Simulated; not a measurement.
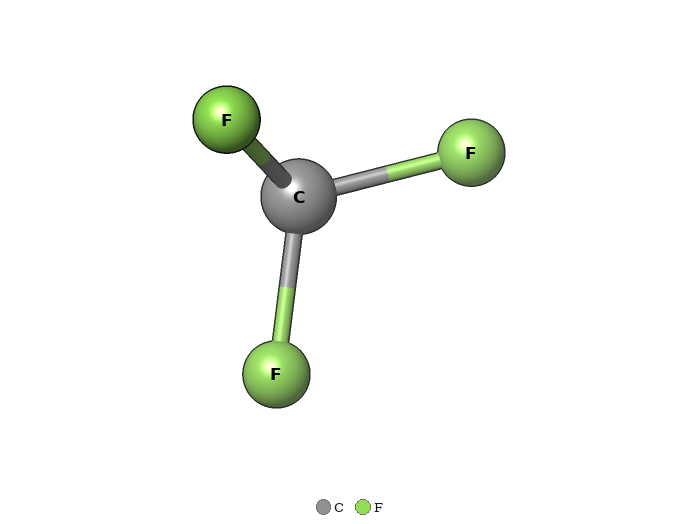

The picture shows a molecular structure as a ball-and-stick model.

Charge 0, doublet. Computed geometry: PBE0-D4/def2-TZVP optimisation.

Describe the molecule.

Formula CF3. The point group is C3v. It is an open-shell species. Coordination: 1 C trigonal pyramidal.

Run time: the PBE0-D4/def2-TZVP relaxation behind this (4 atoms in its input) needed 5.5 s of wall time on 4 threads of AMD EPYC 7R13. The host was shared with other jobs. The program was a development build.
